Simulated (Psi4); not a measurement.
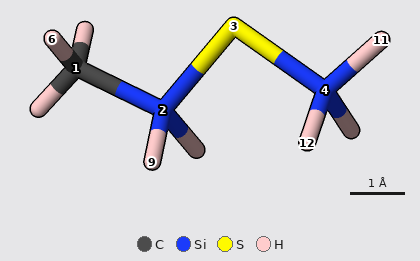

**Figure 1.** The structure as given in the input (stick view, seen at a tilt; atoms are numbered from 1 in the order of the input). Bond lengths as drawn: C–H 1.09 Å, C–Si 1.86 Å, H–Si 1.48 to 1.49 Å and S–Si 2.13 to 2.14 Å.

Energy and gradient calculation of CH8SSi2

The run: energy and gradient calculation of CH8SSi2, SMILES C[SiH2]S[SiH3]. Method and program: r2SCAN/6-31G*, RKS (Psi4 1.11).

The geometry comes from this level: PBE0-D4/def2-TZVP.

Input file (job.inp):
```
memory 1600 mb

molecule geom {
  C     -0.320700     2.321300     0.535100
  Si    -0.502800     0.565000    -0.057000
  S      1.299900    -0.479600     0.449000
  Si     0.784500    -2.390700    -0.346300
  H      0.531800     2.804600     0.053700
  H     -0.169600     2.350600     1.616100
  H     -1.220900     2.893600     0.297300
  H     -0.708700     0.509400    -1.529600
  H     -1.661400    -0.106700     0.591200
  H      0.531600    -2.309100    -1.807900
  H      1.942300    -3.279500    -0.084200
  H     -0.429000    -2.934200     0.316600
  symmetry c1
}

set {
  basis 6-31G*
  reference rks
  scf_type df
  guess sadno
}

e_tot = gradient('r2scan')
print_variables()
```

Machine: 1 thread of Intel Xeon (Sapphire Rapids), 16 GiB of memory available, shared host.

Command:
```bash
psi4 -n 1 job.inp job.out
```

Log:
```
Psi4 1.11 release

gradient() will perform analytic gradient computation.

   => Loading Basis Set <=

    Name: 6-31G*
    Role: ORBITAL
    Keyword: BASIS

         ---------------------------------------------------------
                                   SCF
                              RKS Reference
                        1 Threads,   1525 MiB Core
         ---------------------------------------------------------

  ==> Geometry <==

    Molecular point group: c1
    Full point group: C1

    Geometry (in Angstrom), charge = 0, multiplicity = 1:

       Center              X                  Y                   Z               Mass
    ------------   -----------------  -----------------  -----------------  -----------------
         C           -0.731855089614     2.679000396525     0.452290397780    12.000000000000
         SI          -0.913955089614     0.922700396525    -0.139809602220    27.976926534650
         S            0.888744910386    -0.121899603475     0.366190397780    31.972071174400
         SI           0.373344910386    -2.032999603475    -0.429109602220    27.976926534650
         H            0.120644910386     3.162300396525    -0.029109602220     1.007825032230
         H           -0.580755089614     2.708300396525     1.533290397780     1.007825032230
         H           -1.632055089614     3.251300396525     0.214490397780     1.007825032230
         H           -1.119855089614     0.867100396525    -1.612409602220     1.007825032230
         H           -2.072555089614     0.251000396525     0.508390397780     1.007825032230
         H            0.120444910386    -1.951399603475    -1.890709602220     1.007825032230
         H            1.531144910386    -2.921799603475    -0.167009602220     1.007825032230
         H           -0.840155089614    -2.576499603475     0.233790397780     1.007825032230

  Running in c1 symmetry.

  Rotational constants: A =      0.29047  B =      0.05341  C =      0.04698 [cm^-1]
  Rotational constants: A =   8708.04722  B =   1601.22957  C =   1408.57269 [MHz]
  Nuclear repulsion =  277.993902804232334

  Charge       = 0
  Multiplicity = 1
  Electrons    = 58
  Nalpha       = 29
  Nbeta        = 29

  ==> Algorithm <==

  SCF Algorithm Type is DF.
  DIIS enabled.
  MOM disabled.
  Fractional occupation disabled.
  Guess Type is SADNO.
  Energy threshold   = 1.00e-08
  Density threshold  = 1.00e-08
  Integral threshold = 1.00e-12

  ==> Primary Basis <==

  Basis Set: 6-31G*
    Blend: 6-31G*
    Number of shells: 46
    Number of basis functions: 88
    Number of Cartesian functions: 88
    Spherical Harmonics?: false
    Max angular momentum: 2

  ==> DFT Potential <==

   => LibXC <=

    Version 7.1.2

   => Composite Functional: R2SCAN <=

    r2SCAN Meta-GGA XC Functional  (0.1021/acs.jpclett.0c02405)

    Deriv               =              1
    GGA                 =           TRUE
    Meta                =           TRUE

    Exchange Hybrid     =          FALSE
    MP2 Hybrid          =          FALSE

   => Exchange Functionals <=

    1.0000   XC_MGGA_X_R2SCAN

   => Correlation Functionals <=

    1.0000   XC_MGGA_C_R2SCAN

   => LibXC Density Thresholds  <==

    XC_MGGA_C_R2SCAN:  1.00E-15
    XC_MGGA_X_R2SCAN:  1.00E-11

   => Molecular Quadrature <=

    Radial Scheme          =       TREUTLER
    Pruning Scheme         =           NONE
    Nuclear Scheme         =       TREUTLER

    Blocking Scheme        =         OCTREE
    BS radius alpha        =              1
    Pruning alpha          =              1
    Radial Points          =             75
    Spherical Points       =            302
    Total Points           =         257587
    Total Blocks           =           1960
    Max Points             =            256
    Max Functions          =             86
    Weights Tolerance      =       1.00E-15

   => Loading Basis Set <=

    Name: (6-31G* AUX)
    Role: JKFIT
    Keyword: DF_BASIS_SCF

  ==> Integral Setup <==

  DFHelper Memory: AOs need 0.042 GiB; user supplied 0.042 GiB.
  SCF_SUBTYPE=INCORE selected. In-core MEM_DF algorithm will be used.
  Using in-core AOs.

  ==> MemDFJK: Density-Fitted J/K Matrices <==

    J tasked:                   Yes
    K tasked:                    No
    wK tasked:                   No
    Memory [MiB]:                43
    Algorithm:                 Core
    Schwarz Cutoff:           1E-12
    Mask sparsity (%):       4.0031
    Fitting Condition:        1E-10

   => Auxiliary Basis Set <=

  Basis Set: (6-31G* AUX)
    Blend: CC-PVDZ-JKFIT
    Number of shells: 204
    Number of basis functions: 671
    Number of Cartesian functions: 671
    Spherical Harmonics?: false
    Max angular momentum: 3

  Cached 50.0% of DFT collocation blocks in 0.613 [GiB].

  Minimum eigenvalue in the overlap matrix is 6.9027956162E-03.
  Reciprocal condition number of the overlap matrix is 1.0937894673E-03.
    Using symmetric orthogonalization.

  ==> Pre-Iterations <==

   -------------------------------------------------------
    Irrep   Nso     Nmo     Nalpha   Nbeta   Ndocc  Nsocc
   -------------------------------------------------------
     A         88      88      29      29      29       0
   -------------------------------------------------------
    Total      88      88      29      29      29       0
   -------------------------------------------------------

  ==> Iterations <==

                           Total Energy        Delta E     RMS |[F,P]|

   @DF-RKS iter   1: -1018.81359798299809   -1.01881e+03   1.69866e-02 DIIS/ADIIS
   @DF-RKS iter   2: -1019.46045789602204   -6.46860e-01   1.01973e-02 DIIS/ADIIS
   @DF-RKS iter   3: -1019.83184445126233   -3.71387e-01   5.59040e-03 DIIS/ADIIS
   @DF-RKS iter   4: -1019.97340289158228   -1.41558e-01   1.22244e-03 DIIS/ADIIS
   @DF-RKS iter   5: -1019.98049204552296   -7.08915e-03   3.07294e-04 DIIS/ADIIS
   @DF-RKS iter   6: -1019.98101636804529   -5.24323e-04   4.85609e-05 DIIS
   @DF-RKS iter   7: -1019.98102731713436   -1.09491e-05   2.54247e-05 DIIS
   @DF-RKS iter   8: -1019.98103049112547   -3.17399e-06   2.85534e-06 DIIS
   @DF-RKS iter   9: -1019.98103052608121   -3.49557e-08   8.52321e-07 DIIS
   @DF-RKS iter  10: -1019.98103052975421   -3.67299e-09   2.92911e-07 DIIS
   @DF-RKS iter  11: -1019.98103053024158   -4.87375e-10   3.44508e-08 DIIS
   @DF-RKS iter  12: -1019.98103053024943   -7.84439e-12   3.19525e-09 DIIS
  Energy and wave function converged.

  ==> Post-Iterations <==

   Electrons on quadrature grid:
      Ntotal   =   58.0000073899 ; deviation = 7.390e-06

    Orbital Energies [Eh]
    ---------------------

    Doubly Occupied:

       1A    -88.533841     2A    -65.853810     3A    -65.853524
       4A    -10.041858     5A     -7.839432     6A     -5.784701
       7A     -5.782711     8A     -5.777820     9A     -5.225465
      10A     -5.223372    11A     -3.568458    12A     -3.566750
      13A     -3.566048    14A     -3.565862    15A     -3.564073
      16A     -3.563711    17A     -0.699500    18A     -0.670920
      19A     -0.507775    20A     -0.474560    21A     -0.392231
      22A     -0.391545    23A     -0.347004    24A     -0.344844
      25A     -0.336456    26A     -0.316396    27A     -0.299404
      28A     -0.285722    29A     -0.233200

    Virtual:

      30A     -0.010057    31A      0.005602    32A      0.015559
      33A      0.045283    34A      0.081893    35A      0.093681
      36A      0.098795    37A      0.102490    38A      0.127652
      39A      0.147129    40A      0.164172    41A      0.206012
      42A      0.224222    43A      0.229232    44A      0.233266
      45A      0.255518    46A      0.293181    47A      0.338742
      48A      0.357559    49A      0.370987    50A      0.429398
      51A      0.472540    52A      0.486243    53A      0.500724
      54A      0.515803    55A      0.558081    56A      0.566217
      57A      0.628677    58A      0.662493    59A      0.664597
      60A      0.684420    61A      0.687378    62A      0.704395
      63A      0.737180    64A      0.752704    65A      0.827034
      66A      0.843084    67A      0.870508    68A      0.891932
      69A      0.898532    70A      0.935793    71A      0.972386
      72A      0.994200    73A      1.082978    74A      1.134707
      75A      1.159652    76A      1.186188    77A      1.193521
      78A      1.245787    79A      1.272652    80A      1.721933
      81A      1.723039    82A      2.198422    83A      2.266556
      84A      2.268553    85A      2.955021    86A      3.006243
      87A      4.019135    88A      4.273003

    Final Occupation by Irrep:
              A
    DOCC [    29 ]
    NA   [    29 ]
    NB   [    29 ]

  @DF-RKS Final Energy: -1019.98103053024943

   => Energetics <=

    Nuclear Repulsion Energy =            277.9939028042323343
    One-Electron Energy =               -1962.3444630410244827
    Two-Electron Energy =                 740.2282881460105273
    DFT Exchange-Correlation Energy =     -75.8587584394677208
    Empirical Dispersion Energy =           0.0000000000000000
    VV10 Nonlocal Energy =                  0.0000000000000000
    Total Energy =                      -1019.9810305302494271

Computation Completed

Properties will be evaluated at   0.000000,   0.000000,   0.000000 [a0]

Properties computed using the SCF density matrix

 Multipole Moments:

 ------------------------------------------------------------------------------------
     Multipole            Electronic (a.u.)      Nuclear  (a.u.)        Total (a.u.)
 ------------------------------------------------------------------------------------

 L = 1.  Multiply by 2.5417464519 to convert [e a0] to [Debye]
 Dipole X            :          3.7023829           -4.1817659           -0.4793829
 Dipole Y            :         -2.3345260            2.5884013            0.2538753
 Dipole Z            :          0.9933016           -1.1363999           -0.1430983
 Magnitude           :                                                    0.5610150

 ------------------------------------------------------------------------------------

	total time  =         17 seconds =       0.28 minutes

         ------------------------------------------------------------
                                   SCF GRAD
         ------------------------------------------------------------

  ==> Geometry <==

    Molecular point group: c1
    Full point group: C1

    Geometry (in Angstrom), charge = 0, multiplicity = 1:

       Center              X                  Y                   Z               Mass
    ------------   -----------------  -----------------  -----------------  -----------------
         C           -0.731855089614     2.679000396525     0.452290397780    12.000000000000
         SI          -0.913955089614     0.922700396525    -0.139809602220    27.976926534650
         S            0.888744910386    -0.121899603475     0.366190397780    31.972071174400
         SI           0.373344910386    -2.032999603475    -0.429109602220    27.976926534650
         H            0.120644910386     3.162300396525    -0.029109602220     1.007825032230
         H           -0.580755089614     2.708300396525     1.533290397780     1.007825032230
         H           -1.632055089614     3.251300396525     0.214490397780     1.007825032230
         H           -1.119855089614     0.867100396525    -1.612409602220     1.007825032230
         H           -2.072555089614     0.251000396525     0.508390397780     1.007825032230
         H            0.120444910386    -1.951399603475    -1.890709602220     1.007825032230
         H            1.531144910386    -2.921799603475    -0.167009602220     1.007825032230
         H           -0.840155089614    -2.576499603475     0.233790397780     1.007825032230

  Nuclear repulsion =  277.993902804232334

  ==> Basis Set <==

  Basis Set: 6-31G*
    Blend: 6-31G*
    Number of shells: 46
    Number of basis functions: 88
    Number of Cartesian functions: 88
    Spherical Harmonics?: false
    Max angular momentum: 2

  ==> DFJKGrad: Density-Fitted SCF Gradients <==

    Gradient:                    1
    J tasked:                  Yes
    K tasked:                   No
    wK tasked:                  No
    Integrals threads:           1
    Memory [MiB]:             1144
    Schwarz Cutoff:          1E-12
    Fitting Condition:       1E-10

   => Auxiliary Basis Set <=

  Basis Set: (6-31G* AUX)
    Blend: CC-PVDZ-JKFIT
    Number of shells: 204
    Number of basis functions: 671
    Number of Cartesian functions: 671
    Spherical Harmonics?: false
    Max angular momentum: 3

  ==> DFT Potential <==

   => LibXC <=

    Version 7.1.2

   => Composite Functional: R2SCAN <=

    r2SCAN Meta-GGA XC Functional  (0.1021/acs.jpclett.0c02405)

    Deriv               =              1
    GGA                 =           TRUE
    Meta                =           TRUE

    Exchange Hybrid     =          FALSE
    MP2 Hybrid          =          FALSE

   => Exchange Functionals <=

    1.0000   XC_MGGA_X_R2SCAN

   => Correlation Functionals <=

    1.0000   XC_MGGA_C_R2SCAN

   => LibXC Density Thresholds  <==

    XC_MGGA_C_R2SCAN:  1.00E-15
    XC_MGGA_X_R2SCAN:  1.00E-11

   => Molecular Quadrature <=

    Radial Scheme          =       TREUTLER
    Pruning Scheme         =           NONE
    Nuclear Scheme         =       TREUTLER

    Blocking Scheme        =         OCTREE
    BS radius alpha        =              1
    Pruning alpha          =              1
    Radial Points          =             75
    Spherical Points       =            302
    Total Points           =         257587
    Total Blocks           =           1960
    Max Points             =            256
    Max Functions          =             86
    Weights Tolerance      =       1.00E-15

  -Total Gradient:
     Atom            X                  Y                   Z
    ------   -----------------  -----------------  -----------------
       1        0.000374144834    -0.000045604565     0.000110480595
       2        0.001276514594     0.000371568760     0.000710772923
       3       -0.002525414420    -0.000495763386    -0.001276543570
       4       -0.001243206197     0.002049950402    -0.000017982463
       5       -0.001950319295    -0.001617163962     0.000896428251
       6       -0.000378038272    -0.000604969397    -0.002544633390
       7        0.001925317252    -0.001983079899     0.000286040715
       8        0.000587833925     0.000210855780     0.001297950289
       9        0.001292526970     0.000664439920    -0.000229739135
      10        0.000470037879     0.000312046545     0.001264415462
      11       -0.000315236931     0.000846853860     0.000108360672
      12        0.001101513049     0.000725207561    -0.000195456141

	total time  =          2 seconds =       0.03 minutes

  Variable Map:
  ----------------------------------------------------------------------------
  "CURRENT ENERGY"              =>   -1019.981030530249
  "CURRENT REFERENCE ENERGY"    =>   -1019.981030530249
  "DD SOLVATION ENERGY"         =>       0.000000000000
  "DFT FUNCTIONAL TOTAL ENERGY" =>   -1019.981030530249
  "DFT TOTAL ENERGY"            =>   -1019.981030530249
  "DFT VV10 ENERGY"             =>       0.000000000000
  "DFT XC ENERGY"               =>     -75.858758439468
  "GRID ELECTRONS ALPHA"        =>      29.000003694954
  "GRID ELECTRONS BETA"         =>      29.000003694954
  "GRID ELECTRONS TOTAL"        =>      58.000007389908
  "NUCLEAR REPULSION ENERGY"    =>     277.993902804232
  "ONE-ELECTRON ENERGY"         =>   -1962.344463041024
  "PCM POLARIZATION ENERGY"     =>       0.000000000000
  "PE ENERGY"                   =>       0.000000000000
  "SCF ITERATION ENERGY"        =>   -1019.981030530249
  "SCF ITERATIONS"              =>      12.000000000000
  "SCF TOTAL ENERGY"            =>   -1019.981030530249
  "TWO-ELECTRON ENERGY"         =>     740.228288146011
  "XC GRID RADIAL POINTS"       =>      75.000000000000
  "XC GRID SPHERICAL POINTS"    =>     302.000000000000
  "XC GRID TOTAL POINTS"        =>  257587.000000000000

  Array Variable Map:
  ----------------------------------------------------------------------------
  "CURRENT DIPOLE"              =>      -0.479382941031 ... -0.143098341636 1 by 3
  "CURRENT GRADIENT"            =>       0.000374144834 ... -0.000195456141 12 by 3
  "DFT TOTAL GRADIENT"          =>       0.000374144834 ... -0.000195456141 12 by 3
  "SCF DIPOLE"                  =>      -0.479382941031 ... -0.143098341636 1 by 3
  "SCF TOTAL ENERGIES"          =>   -1018.813597982998 ... -1019.981030530249 1 by 12
  "SCF TOTAL GRADIENT"          =>       0.000374144834 ... -0.000195456141 12 by 3

    Psi4 run time: 0:00:19.65
```

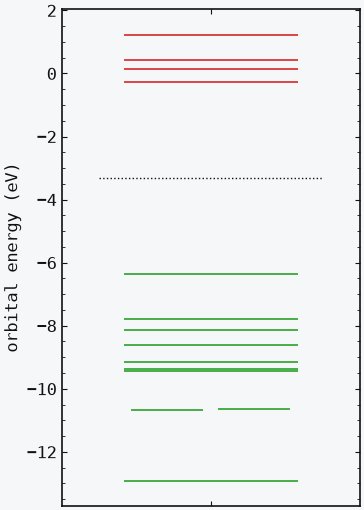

**Figure 2.** Orbital energies near the frontier; the dotted line parts filled from empty levels, and levels within 0.02 eV of each other stand side by side. Highest filled −6.35 eV, lowest empty −0.27 eV, 6.08 eV apart.

Results in brief:

```tsv
quantity	value
outcome	converged
total energy	−1019.981031 hartree
basis functions	88
largest force	0.148 eV/Å
HOMO	−6.35 eV
LUMO	−0.27 eV
dipole moment	1.43 D
wall time	21 s
peak memory	0.89 GiB
```
